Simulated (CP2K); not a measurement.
**GFN1-xTB run of Ge2H6 (digermane)**

Aim: the vertical singlet–triplet gap of Ge2H6 (digermane) at GFN1-xTB, from 2 runs. 

The results are computed with CP2K 2026.2.

3 further runs of the same task are left out: 3 set aside as unsound or not needed.

## (1) The structure to begin with

Ge2H6: 8 atoms, total charge 0, spin state singlet. As SMILES, `[GeH3][GeH3]`. The shape is that of a PBE0-D4/def2-TZVP optimisation.

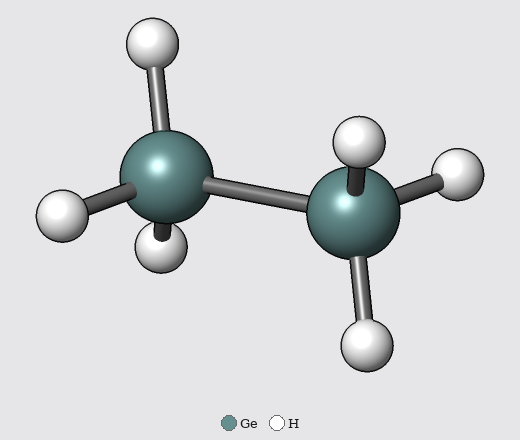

The structure, seen from a chosen angle (germanium teal, hydrogen white).

## (2) The energy at GFN1-xTB

Contents of molecule.xyz:

```xyz
8

Ge    -0.569150     0.281910    -1.029950
Ge     0.569150    -0.281910     1.029950
H     -0.360530    -0.825230    -2.075830
H     -2.077470     0.442320    -0.780090
H     -0.023210     1.601970    -1.597890
H      0.367430     0.829100     2.073090
H      2.076310    -0.450460     0.778490
H      0.017470    -1.597700     1.602230
```

Contents of job.inp:

```
&GLOBAL
   PROJECT job
   RUN_TYPE ENERGY
   PRINT_LEVEL MEDIUM
&END GLOBAL

&FORCE_EVAL
   METHOD QS
   &DFT
      CHARGE 0
      MULTIPLICITY 1
      # Quickstep
      &QS
         METHOD XTB
         EPS_DEFAULT 1.0E-10
         &XTB
            GFN_TYPE 1
            CHECK_ATOMIC_CHARGES F
         &END XTB
      &END QS
      # isolated system
      &POISSON
         PERIODIC NONE
         POISSON_SOLVER ANALYTIC
      &END POISSON
      &SCF
         SCF_GUESS ATOMIC
         EPS_SCF 1.0E-06
         MAX_SCF 50
         &OT ON
            MINIMIZER DIIS
            PRECONDITIONER FULL_SINGLE_INVERSE
         &END OT
         &OUTER_SCF
            EPS_SCF 1.0E-06
            MAX_SCF 8
         &END OUTER_SCF
      &END SCF
      &PRINT
         &MOMENTS
            PERIODIC F
            REFERENCE COM
            MAX_MOMENT 1
         &END MOMENTS
         &MO_CUBES
            NLUMO 5
            NHOMO -1
            WRITE_CUBE F
         &END MO_CUBES
         &HIRSHFELD OFF
         &END HIRSHFELD
      &END PRINT
   &END DFT
   # atoms, cell and kinds
   &SUBSYS
      # box in angstrom
      &CELL
         ABC [angstrom] 12.2 11.2 12.1
         PERIODIC NONE
      &END CELL
      &TOPOLOGY
         COORD_FILE_NAME molecule.xyz
         COORD_FILE_FORMAT XYZ
         &CENTER_COORDINATES
         &END CENTER_COORDINATES
      &END TOPOLOGY
   &END SUBSYS
&END FORCE_EVAL
```

The run is started by

```sh
OMP_NUM_THREADS=1 cp2k.psmp -i job.inp > job.out 2>&1
```

The program printed:

```text
CP2K| version string:                                       CP2K version 2026.2
[...]
 GLOBAL| Method name                                                        CP2K
[...]
 GLOBAL| Run type                                                         ENERGY
[...]
                             - Atoms:                                          8
[...]
                             - Spherical basis functions:                     30
[...]
 Number of electrons:                                                         14
[...]
     1 OT DIIS     0.80E-01    0.0     0.18795233        -6.3639383936 -6.36E+00
[...]
    14 OT DIIS     0.80E-01    0.0     0.00000059        -6.5618091683 -3.31E-11
  *** SCF run converged in    14 steps ***
[...]
 TB_DIPOLE| Moment [Debye]          0.00000524      -0.00000535      -0.00000158
 TB_DIPOLE| Derivative [a.u.]       0.00000000       0.00000000       0.00000000
[...]
 ENERGY| Total FORCE_EVAL ( QS ) energy [hartree]             -6.561809168303661
[...]
```

It took 1 s on 1 thread of Intel Xeon Platinum 8488C (Sapphire Rapids), shared host; peak memory 0.2 GiB.

## (3) The triplet, same level

molecule.xyz is that of step 2.

Contents of job.inp:

```
&GLOBAL
  PROJECT_NAME job
  RUN_TYPE ENERGY
  PRINT_LEVEL MEDIUM
&END

&FORCE_EVAL
  METHOD QUICKSTEP
  &DFT
    CHARGE 0
    MULTIPLICITY 3
    UNRESTRICTED_KOHN_SHAM T
    &QS
      METHOD XTB
      EPS_DEFAULT 1.0E-10
      &XTB
        GFN_TYPE 1
        CHECK_ATOMIC_CHARGES F
      &END
    &END
    &POISSON
      PERIODIC NONE
      POISSON_SOLVER ANALYTIC
    &END
    &SCF
      SCF_GUESS ATOMIC
      EPS_SCF 1.0E-06
      MAX_SCF 50
      &OT ON
        MINIMIZER DIIS
        PRECONDITIONER FULL_SINGLE_INVERSE
      &END
      &OUTER_SCF
        EPS_SCF 1.0E-06
        MAX_SCF 8
      &END
    &END
    &PRINT
      &MOMENTS
        PERIODIC F
        REFERENCE COM
        MAX_MOMENT 1
      &END
      &MO_CUBES
        NLUMO 5
        NHOMO -1
        WRITE_CUBE F
      &END
      &HIRSHFELD OFF
      &END
    &END
  &END
  &SUBSYS
    &CELL
      ABC [angstrom] 12.2 11.2 12.1
      PERIODIC NONE
    &END
    &TOPOLOGY
      COORD_FILE_NAME molecule.xyz
      COORD_FILE_FORMAT XYZ
      &CENTER_COORDINATES
      &END
    &END
  &END
&END
```

The run is started by

```sh
OMP_NUM_THREADS=1 cp2k.psmp -i job.inp -o job.out
```

The program printed:

```text
CP2K| version string:                                       CP2K version 2026.2
[...]
 GLOBAL| Method name                                                        CP2K
[...]
 GLOBAL| Run type                                                         ENERGY
[...]
                             - Atoms:                                          8
[...]
                             - Spherical basis functions:                     30
[...]
 Number of electrons:                                                          8
[...]
     1 OT DIIS     0.80E-01    0.0     0.06097484        -6.3208982122 -6.32E+00
[...]
    23 OT DIIS     0.80E-01    0.0     0.00000036        -6.3948392952 -2.80E-10
  *** SCF run converged in    23 steps ***
[...]
 TB_DIPOLE| Moment [Debye]          0.00010475      -0.00094277      -0.00031481
 TB_DIPOLE| Derivative [a.u.]       0.00000000       0.00000000       0.00000000
[...]
 ENERGY| Total FORCE_EVAL ( QS ) energy [hartree]             -6.394839295241676
[...]
```

It took 1.3 s on 1 thread of Intel Xeon Platinum 8488C (Sapphire Rapids), shared host; peak memory 0.2 GiB.

## (4) What came out

Level: GFN1-xTB.

| quantity | value |
| --- | --- |
| singlet: total energy | -6.56181 Eh |
| singlet: dipole moment (from atomic charges alone) | 0.00 D |
| singlet: HOMO energy | -11.94 eV |
| singlet: dispersion energy | -5.13 kJ/mol |
| triplet: total energy | -6.39484 Eh |
| triplet: dipole moment (from atomic charges alone) | 0.00 D |
| triplet: HOMO energy (highest over α and β) | -6.15 eV |
| triplet: dispersion energy | -5.13 kJ/mol |
| vertical energy of the triplet above the singlet | 4.543 eV |

In words: The method runs without spin polarisation, so open shells lack the exchange term that lowers high spin: such gaps come out too high and can have the wrong sign. At this shape the triplet lies 4.54 eV (438 kJ/mol) above the singlet.
